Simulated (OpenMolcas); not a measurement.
**Single-point calculation of SiH2O2F2 (part 1 of 3)**

The run: single-point calculation of SiH2O2F2. Method and program: CASSCF/def2-SVP (OpenMolcas 26.06).

A bond length was changed on purpose from its optimised value.

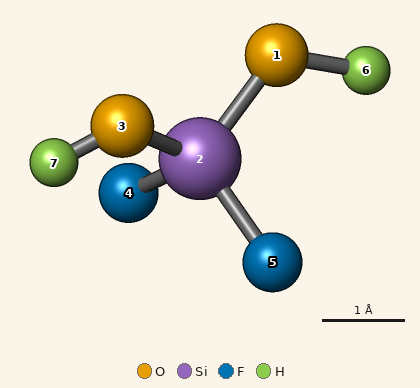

**Figure 1.** The structure (ball-and-stick view, seen at a tilt; atoms are numbered from 1 in the order of the input).

## Input file
```
* F2H2O2Si CASSCF
&GATEWAY
BasLib
$CurrDir
Coord
geom.xyz
Basis
def2-SVP
Group
NoSym
&SEWARD
&RASSCF
FileOrb
$CurrDir/step1.ScfOrb
Spin
1
Nactel
6 0 0
Inactive
22
Ras2
5
OrbListing
Few
```

## File geom.xyz
```
7

O     -0.911137     0.270272     0.976979
Si     0.200763    -0.191628    -0.090821
O      1.533063    -0.560128     0.733179
F     -0.271637    -1.436228    -0.947121
F      0.449863     0.958272    -1.149621
H     -1.829300     1.022300     0.602200
H      2.160763    -1.172028     0.348479
```

Launched with:
```bash
export MOLCAS_MEM=1860
pymolcas step2.input > step2.log
```

## Log
```
--- Start Module: gateway ---

                                              &GATEWAY

                       available to each process: 1.9 GB of memory, 1 thread

 Basis Set     1 Label: O.DEF2-SVP
 Basis set is read from library:.
 basistype.tbl is not found

 Basis Set     2 Label: SI.DEF2-SVP
 Basis set is read from library:.
 basistype.tbl is not found

 Basis Set     3 Label: O.DEF2-SVP
 Basis set is read from library:.
 basistype.tbl is not found

 Basis Set     4 Label: F.DEF2-SVP
 Basis set is read from library:.
 basistype.tbl is not found

 Basis Set     5 Label: H.DEF2-SVP
 Basis set is read from library:.
 basistype.tbl is not found

++    Symmetry information:
      ---------------------

                    Character Table for C1

                             E
                    a        1  x, y, xy, Rz, z, xz, Ry, yz, Rx, I
--

++    Basis set information:
      ----------------------

      Basis set label: O.DEF2-SVP.........

      Electronic valence basis set:
      ------------------
      Associated Effective Charge   8.000000 au
      Associated Actual Charge      8.000000 au
      Nuclear Model: Point charge

      Shell  nPrim  nBasis  Cartesian Spherical Contaminant
         s       7       3        X
         p       4       2        X
         d       1       1                 X

      Basis set label: SI.DEF2-SVP.........

      Electronic valence basis set:
      ------------------
      Associated Effective Charge  14.000000 au
      Associated Actual Charge     14.000000 au
      Nuclear Model: Point charge

      Shell  nPrim  nBasis  Cartesian Spherical Contaminant
         s      10       4        X
         p       7       3        X
         d       1       1                 X

      Basis set label: O.DEF2-SVP.........

      Electronic valence basis set:
      ------------------
      Associated Effective Charge   8.000000 au
      Associated Actual Charge      8.000000 au
      Nuclear Model: Point charge

      Shell  nPrim  nBasis  Cartesian Spherical Contaminant
         s       7       3        X
         p       4       2        X
         d       1       1                 X

      Basis set label: F.DEF2-SVP.........

      Electronic valence basis set:
      ------------------
      Associated Effective Charge   9.000000 au
      Associated Actual Charge      9.000000 au
      Nuclear Model: Point charge

      Shell  nPrim  nBasis  Cartesian Spherical Contaminant
         s       7       3        X
         p       4       2        X
         d       1       1                 X

      Basis set label: H.DEF2-SVP.........

      Electronic valence basis set:
      ------------------
      Associated Effective Charge   1.000000 au
      Associated Actual Charge      1.000000 au
      Nuclear Model: Point charge

      Shell  nPrim  nBasis  Cartesian Spherical Contaminant
         s       4       2        X
         p       1       1        X
--

++    Molecular structure info:
      -------------------------

                    ************************************************
                    **** Cartesian Coordinates / bohr, angstrom ****
                    ************************************************

     Center  Label                x              y              z                     x              y              z
        1      O1              -1.721799       0.510740       1.846223             -0.911137       0.270272       0.976979
        2      SI2              0.379387      -0.362124      -0.171627              0.200763      -0.191628      -0.090821
        3      O3               2.897069      -1.058489       1.385508              1.533063      -0.560128       0.733179
        4      F4              -0.513320      -2.714078      -1.789799             -0.271637      -1.436228      -0.947121
        5      F5               0.850118       1.810872      -2.172469              0.449863       0.958272      -1.149621
        6      H6              -3.456876       1.931867       1.137993             -1.829300       1.022300       0.602200
        7      H7               4.083250      -2.214812       0.658530              2.160763      -1.172028       0.348479

                    ***************************************
                    *    InterNuclear Distances / bohr    *
                    ***************************************

               1 O1            2 SI2           3 O3            4 F4            5 F5            6 H6
    1 O1       0.000000
    2 SI2      3.041150        0.000000
    3 O3       4.899866        3.041104        0.000000
    4 F4       5.008046        2.991169        4.945129        0.000000
    5 F5       4.945198        2.991132        5.008237        4.741367        0.000000
    6 H6       2.351953        4.657726        7.026814        6.230674        5.433599        0.000000
    7 H7       6.522105        4.223768        1.809035        5.231829        5.888449        8.618488

               7 H7
    7 H7       0.000000

                    *******************************************
                    *    InterNuclear Distances / angstrom    *
                    *******************************************

               1 O1            2 SI2           3 O3            4 F4            5 F5            6 H6
    1 O1       0.000000
    2 SI2      1.609307        0.000000
    3 O3       2.592897        1.609283        0.000000
    4 F4       2.650144        1.582858        2.616850        0.000000
    5 F5       2.616886        1.582839        2.650245        2.509023        0.000000
    6 H6       1.244600        2.464763        3.718430        3.297130        2.875337        0.000000
    7 H7       3.451349        2.235122        0.957300        2.768565        3.116033        4.560707

               7 H7
    7 H7       0.000000

                    **************************************
                    *    Valence Bond Angles / degree    *
                    **************************************
                          Atom centers                 Phi
                      4 F4       2 SI2      5 F5       104.85
--

            Nuclear Potential Energy            268.89785456 au

--- Stop Module: gateway /rc=_RC_ALL_IS_WELL_ ---

--- Start Module: seward ---

                                              &SEWARD

                       available to each process: 1.9 GB of memory, 1 thread

               SEWARD will generate:
                  Multipole Moment integrals up to order  2
                  Kinetic Energy integrals
                  Nuclear Attraction integrals (point charge)
                  One-Electron Hamiltonian integrals
                  Velocity integrals
                  Orbital angular momentum around (  0.3645  -0.3634  -0.2658 )
                  Velocity quadrupole around (  0.3645  -0.3634  -0.2658 )
                  Two-Electron Repulsion integrals

                   Integrals are discarded if absolute value <: 1.00E-14
                   Integral cutoff threshold is set to       <: 1.00E-16

            Nuclear Potential Energy            268.89785456 au

      Basis set specifications :
      Symmetry species         a
      Basis functions           84

--- Stop Module: seward /rc=_RC_ALL_IS_WELL_ ---
--- Module seward spent 3 seconds ---

--- Start Module: rasscf ---

                                              &RASSCF

                       available to each process: 1.9 GB of memory, 1 thread

      Header of the ONEINT file:
      --------------------------

      OrdInt status: non-squared

      Cartesian coordinates in angstrom:
      -----------------------------------------------------
      No.  Label        X            Y            Z
      -----------------------------------------------------
       1   O1        -0.91113700   0.27027200   0.97697900
       2   SI2        0.20076300  -0.19162800  -0.09082100
       3   O3         1.53306300  -0.56012800   0.73317900
       4   F4        -0.27163700  -1.43622800  -0.94712100
       5   F5         0.44986300   0.95827200  -1.14962100
       6   H6        -1.82930000   1.02230000   0.60220000
       7   H7         2.16076300  -1.17202800   0.34847900
      -----------------------------------------------------
      Nuclear repulsion energy =  268.89785456

++    Wave function specifications:
      -----------------------------

      Number of closed shell electrons          44
      Number of electrons in active shells       6
      Max number of holes in RAS1 space          0
      Max nr of electrons in RAS3 space          0
      Number of inactive orbitals               22
      Number of active orbitals                  5
      Number of secondary orbitals              57
      Spin quantum number                      0.0
      State symmetry                             1
--

++    Orbital specifications:
      -----------------------

      Symmetry species                           1
                                                 a
      Frozen orbitals                            0
      Inactive orbitals                         22
      Active orbitals                            5
      RAS1 orbitals                              0
      RAS2 orbitals                              5
      RAS3 orbitals                              0
      Secondary orbitals                        57
      Deleted orbitals                           0
      Number of basis functions                 84
--

++    CI expansion specifications:
      ----------------------------

      Number of CSFs                            50
      Number of spin combinations               55
      Number of determinants                   100
      Number of root(s) required                 1
      Root chosen for geometry opt.              1
      CI root used                               1

      highest root included in the CI            1
      max. size of the explicit Hamiltonian     50
--

++    Optimization specifications:
      ----------------------------

      RASSCF algorithm: Conventional
      Maximum number of macro iterations       200
      Maximum number of SX iterations          100
      Threshold for RASSCF energy            1.000E-08
      Threshold for max MO rotation          1.000E-01
      Threshold for max BLB element          1.000E-04
      Level shift parameter                  5.000E-01
      Make Quasi-Newton update
--

      The MO-coefficients are taken from the file:
      step1.ScfOrb
      Title: SCF orbitals

      Total molecular charge    0.00

      ************************************************************************************************************************
      *                                            Wave function control section                                             *
      ************************************************************************************************************************

                                         RASSCF iterations: Energy and convergence statistics
                                         ----------------------------------------------------

          iter iter root      energy       change     param      element    value   shift minimum  type update hh:mm:ss
 Nr of preliminary CI iterations:   1
        1   1   14    1  -638.50893884    0.00E+00   3.76E-01*  26  37 1  1.08E-03*  0.00   0.00    SX    NO    0:00:00
        2   1   34    1  -638.53295670   -2.40E-02* -2.73E-01*  23  62 1 -1.44E-02*  0.00   0.00    SX    NO    0:00:00
        3   1   24    1  -638.54505661   -1.21E-02* -2.35E-01*  23  52 1 -8.00E-03*  0.00   0.00    SX    NO    0:00:00
        4   1   25    1  -638.55449540   -9.44E-03*  2.52E-01*  27  43 1 -7.57E-03*  0.00   0.00    SX    NO    0:00:00
        5   1   45    1  -638.56322838   -8.73E-03*  1.38E-01*  25  29 1 -6.91E-03*  0.00   1.37    QN   YES    0:00:00
        6   1   10    1  -638.56488481   -1.66E-03* -4.67E-02   25  43 1 -4.21E-03*  0.00   0.96    QN   YES    0:00:00
        7   1    9    1  -638.56508830   -2.03E-04* -5.64E-02   21  26 1 -1.26E-03*  0.00   2.50    LS   YES    0:00:00
        8   1    9    1  -638.56522950   -1.41E-04*  1.67E-01*  25  43 1  3.58E-03*  0.00   1.74    QN   YES    0:00:00
        9   1   44    1  -638.56540526   -1.76E-04* -2.90E-01*  25  43 1  4.03E-03*  0.00   2.50    QN   YES    0:00:00
       10   1   33    1  -638.56573631   -3.31E-04* -1.64E-01*  25  43 1  4.80E-03*  0.00   1.53    SX   YES    0:00:00
       11   1   30    1  -638.56613137   -3.95E-04* -1.41E-01*  25  43 1  2.47E-03*  0.00   2.50    LS   YES    0:00:00
       12   1   29    1  -638.56637761   -2.46E-04* -9.26E-02    4  26 1  1.45E-03*  0.00   1.90    LS   YES    0:00:00
       13   1   25    1  -638.56645635   -7.87E-05* -1.71E-01*   4  26 1  1.98E-03*  0.00   1.54    QN   YES    0:00:00
       14   1   32    1  -638.56598265    4.74E-04* -8.58E-02   25  43 1  3.49E-03*  0.00  -0.03    LS   YES    0:00:00
       15   1   29    1  -638.56632775   -3.45E-04* -6.80E-02    4  26 1  1.63E-03*  0.00   2.05    LS   YES    0:00:00
       16   1   29    1  -638.56644760   -1.20E-04*  3.10E-02    4  26 1  1.90E-03*  0.00   1.36    QN   YES    0:00:00
       17   1   25    1  -638.56649293   -4.53E-05*  3.93E-02    4  26 1  1.53E-03*  0.00   2.50    LS   YES    0:00:00
       18   1   28    1  -638.56652136   -2.84E-05* -3.06E-02   25  43 1 -1.32E-03*  0.00   1.33    QN   YES    0:00:00
       19   1   24    1  -638.56655923   -3.79E-05* -3.69E-02   25  43 1 -9.67E-04*  0.00   2.50    LS   YES    0:00:00
       20   1   24    1  -638.56658364   -2.44E-05*  1.93E-02   25  43 1 -5.40E-04*  0.00   1.46    QN   YES    0:00:00
       21   1   23    1  -638.56660031   -1.67E-05*  2.06E-02    4  26 1 -1.70E-04*  0.00   1.78    QN   YES    0:00:00
       22   1   23    1  -638.56661286   -1.26E-05*  2.53E-02   25  43 1  3.39E-04*  0.00   1.95    QN   YES    0:00:00
       23   1   23    1  -638.56662751   -1.46E-05*  4.25E-02   25  43 1  4.71E-04*  0.00   2.40    QN   YES    0:00:00
       24   1   24    1  -638.56665378   -2.63E-05*  7.06E-02   25  43 1  5.20E-04*  0.00   2.46    QN   YES    0:00:00
       25   1   25    1  -638.56670098   -4.72E-05*  1.00E-01*  23  29 1 -4.96E-04*  0.00   2.27    QN   YES    0:00:00
       26   1   29    1  -638.56677201   -7.10E-05*  1.04E-01*  23  29 1 -9.35E-04*  0.00   1.88    QN   YES    0:00:00
       27   1   29    1  -638.56685662   -8.46E-05*  9.51E-02    4  29 1 -1.30E-03*  0.00   1.84    QN   YES    0:00:00
       28   1   29    1  -638.56695977   -1.03E-04*  8.86E-02    4  26 1  1.47E-03*  0.00   2.00    QN   YES    0:00:00
       29   1   26    1  -638.56707934   -1.20E-04* -7.42E-02    4  26 1  1.60E-03*  0.00   1.95    QN   YES    0:00:00
       30   1   25    1  -638.56717859   -9.92E-05* -6.57E-02   25  43 1 -1.19E-03*  0.00   1.84    QN   YES    0:00:00
       31   1   25    1  -638.56724170   -6.31E-05*  7.86E-02   25  43 1 -9.09E-04*  0.00   1.98    QN   YES    0:00:00
       32   1   25    1  -638.56729266   -5.10E-05*  8.87E-02    4  26 1 -7.58E-04*  0.00   2.04    QN   YES    0:00:00
       33   1   25    1  -638.56734322   -5.06E-05*  8.37E-02    4  26 1 -1.57E-03*  0.00   1.76    QN   YES    0:00:00
       34   1   25    1  -638.56738660   -4.34E-05*  6.22E-02    4  26 1 -1.95E-03*  0.00   1.69    QN   YES    0:00:00
       35   1   26    1  -638.56742622   -3.96E-05*  9.18E-02    4  26 1 -1.51E-03*  0.00   1.77    QN   YES    0:00:00
       36   1   26    1  -638.56744623   -2.00E-05*  2.30E-02    4  26 1 -1.06E-03*  0.00   0.93    QN   YES    0:00:00
       37   1   24    1  -638.56746076   -1.45E-05*  1.07E-02   21  26 1 -6.82E-04*  0.00   0.61    QN   YES    0:00:00
       38   1   23    1  -638.56747985   -1.91E-05* -8.59E-03   21  26 1 -4.24E-04*  0.00   1.29    QN   YES    0:00:00
       39   1   23    1  -638.56748454   -4.69E-06*  6.07E-03   25  43 1 -3.30E-04*  0.00   1.27    QN   YES    0:00:00
       40   1   18    1  -638.56748686   -2.32E-06* -3.34E-03    4  26 1  1.03E-04*  0.00   1.09    QN   YES    0:00:00
       41   1   18    1  -638.56748765   -7.96E-07*  1.78E-03   21  26 1  7.61E-05   0.00   1.39    QN   YES    0:00:00
       42   1   17    1  -638.56748791   -2.62E-07* -5.00E-04   25  43 1  5.35E-05   0.00   1.31    QN   YES    0:00:00
```

The OpenMolcas run behind this (7 atoms in its input) needed 20 s (wall time) on one thread of Intel Xeon Platinum 8259CL (Skylake/Cascade Lake). The host was shared with other jobs, which can slow a run.
